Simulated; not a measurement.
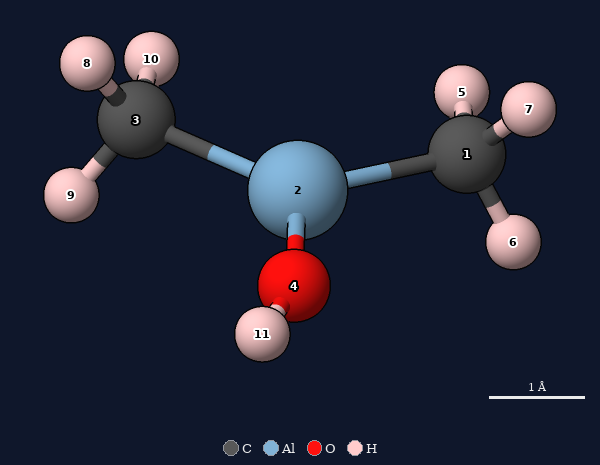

**Figure 1.** The input geometry (ball-and-stick view, seen at a tilt; atoms are numbered from 1 in the order of the input). Sticks mark near contacts. Bond lengths as drawn: Al–C 1.98 to 1.99 Å, Al–O 1.67 Å, C–H 1.09 Å and H–O 0.95 Å.

**Frequency calculation, with input and output: C$_{2}$H$_{7}$AlO**

The run: frequency calculation of C$_{2}$H$_{7}$AlO, SMILES [CH3][Al]([CH3])[OH]. Method and program: HF/3-21G, RHF.

The geometry was optimised with HF/3-21G. Figures and captions count atoms from 1; the log counts them from 0 in places.

Output
```
Functional definition: HF
  name "HF"
  exchange = exact_x
  correlation = 0
674 factors; integrals over basis functions are off by at most 5.5e-4 eV
mean field evaluation 1: about -10731.6058 eV, gradient 4.0e1 eV
mean field evaluation 2: about -10731.7227 eV, gradient 4.0e1 eV
mean field evaluation 4: about -10734.8350 eV, gradient 2.5e0 eV
mean field evaluation 8: about -10734.8632 eV, gradient 1.7e-4 eV
mean field -10734.86322930 eV, -394.4989473250 hartree, gradient 5.8e-5 eV, S^2 0.000000; 0 other end points of the search recorded, 0 dependent functions left out
the calculation of the forces begins
reference -10734.86322930 eV, -394.4989473250 hartree; 20, 20 occupied and 34, 34 virtual orbitals, 674 factors
these checks for a lower state are left out or cut short: stability, starts, cluster_reference, orbital_swaps, neighbouring_geometries, increment
674 factors; integrals over basis functions are off by at most 5.5e-4 eV
mean field evaluation 16: about -10734.8631 eV, gradient 1.2e-2 eV
mean field -10734.86306897 eV, -394.4989414333 hartree, gradient 3.2e-6 eV, S^2 0.000000; 0 other end points of the search recorded, 0 dependent functions left out
[... from here on the field's lines of each further geometry are left out, up to the last ...]
the calculation of the forces begins
reference -10734.86321848 eV, -394.4989469275 hartree; 20, 20 occupied and 34, 34 virtual orbitals, 674 factors
these checks for a lower state are left out or cut short: stability, starts, cluster_reference, orbital_swaps, neighbouring_geometries, increment
674 factors; integrals over basis functions are off by at most 5.5e-4 eV
mean field -10734.86322122 eV, -394.4989470282 hartree, gradient 3.2e-6 eV, S^2 0.000000; 0 other end points of the search recorded, 0 dependent functions left out
the calculation of the forces begins
reference -10734.86322122 eV, -394.4989470282 hartree; 20, 20 occupied and 34, 34 virtual orbitals, 674 factors
Total energy: -10734.86322930 eV, -394.4989473250 hartree
Atom 0 at    -0.078864     1.534570    -1.021818 Å, force     0.000073    -0.001176     0.000894 eV/Å
Atom 1 at    -0.223953    -0.258707    -0.189314 Å, force     0.001635     0.000621     0.000020 eV/Å
Atom 2 at     0.707240    -0.774766     1.487825 Å, force     0.000340    -0.000340     0.000391 eV/Å
Atom 3 at    -1.190033    -1.375816    -0.966330 Å, force    -0.000210     0.000309     0.000096 eV/Å
Atom 4 at     0.557498     2.210033    -0.456770 Å, force     0.001011     0.000928     0.000859 eV/Å
Atom 5 at    -1.060519     1.996709    -1.112877 Å, force    -0.001828     0.000816     0.000030 eV/Å
Atom 6 at     0.325454     1.458801    -2.030012 Å, force     0.000451    -0.000570    -0.001453 eV/Å
Atom 7 at     1.372049    -1.621771     1.322803 Å, force    -0.000852     0.000948     0.000062 eV/Å
Atom 8 at    -0.004611    -1.078869     2.254228 Å, force     0.000549     0.000294    -0.000315 eV/Å
Atom 9 at     1.302898     0.038522     1.894108 Å, force    -0.000441    -0.000611    -0.000003 eV/Å
Atom 10 at    -1.641559    -2.186007    -1.161241 Å, force    -0.000727    -0.001219    -0.000582 eV/Å
Dipole moment:    -0.064080    -0.218932     0.033274 e Å
Vibrations: 51.43 61.26 168.96 203.18 243.94 265.15 359.29 581.81 709.92 714.78 796.70 834.66 834.89 996.36 1431.50 1434.07 1633.60 1635.59 1639.48 1640.41 3155.84 3160.88 3210.62 3216.41 3233.55 3238.00 4151.52 cm⁻¹, zero-point energy 2.455122 eV
```

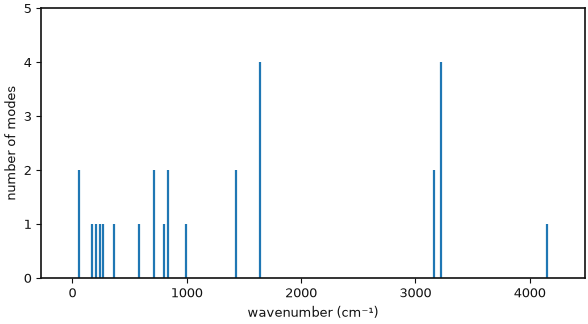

**Figure 2.** Harmonic vibrational wavenumbers from the force constants; neighbouring modes closer than 19 cm⁻¹ are counted in one stick. 27 modes from 51 to 4152 cm⁻¹, none imaginary.

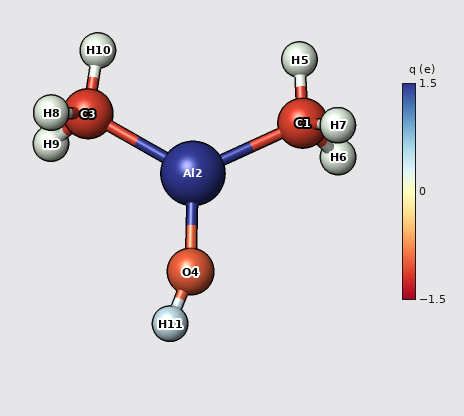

**Figure 3.** Mulliken charges, as the colour of each atom (ball-and-stick view, seen at a tilt; atoms are numbered from 1 in the order of the input; Mulliken charges depend strongly on the basis). By element: C −1.10, Al +1.47, O −0.95 and H +0.21 to +0.42 e.

The run was set up as follows.

Input file
```yaml
crystal:
  periodic: [false, false, false]
  atoms:
    - {symbol: C, position_ang: [-0.078864, 1.534570, -1.021818]}
    - {symbol: Al, position_ang: [-0.223953, -0.258707, -0.189314]}
    - {symbol: C, position_ang: [0.707240, -0.774766, 1.487825]}
    - {symbol: O, position_ang: [-1.190033, -1.375816, -0.966330]}
    - {symbol: H, position_ang: [0.557498, 2.210033, -0.456770]}
    - {symbol: H, position_ang: [-1.060519, 1.996709, -1.112877]}
    - {symbol: H, position_ang: [0.325454, 1.458801, -2.030012]}
    - {symbol: H, position_ang: [1.372049, -1.621771, 1.322803]}
    - {symbol: H, position_ang: [-0.004611, -1.078869, 2.254228]}
    - {symbol: H, position_ang: [1.302898, 0.038522, 1.894108]}
    - {symbol: H, position_ang: [-1.641559, -2.186007, -1.161241]}
basis:
  gaussian: {orbitals: 3-21G.json}
hamiltonian: {xc: hf}
phonons: {temperatures: {t_min: 298.15, t_max: 298.15, t_step: 1}}
```

Command:
```bash
dft run molecule.yaml --threads 1 --pin off --max-ram 3480MiB --events-out events.jsonl --progress --plain --runs-dir runs
```

Summary

```json
{"quantity": "outcome", "value": "converged"}
{"quantity": "total energy", "value": "−394.498947 hartree"}
{"quantity": "basis functions", "value": "54"}
{"quantity": "largest force", "value": "0.002 eV/Å"}
{"quantity": "zero-point energy", "value": "0.090224 hartree"}
{"quantity": "dipole moment", "value": "1.11 D"}
{"quantity": "wavenumbers, lowest and highest", "value": "51 and 4152 cm⁻¹"}
{"quantity": "hardware", "value": "1 thread of Arm Neoverse N1, 112 GiB of memory available, shared host"}
{"quantity": "wall time", "value": "56 s"}
{"quantity": "peak memory", "value": "0.091 GiB"}
```
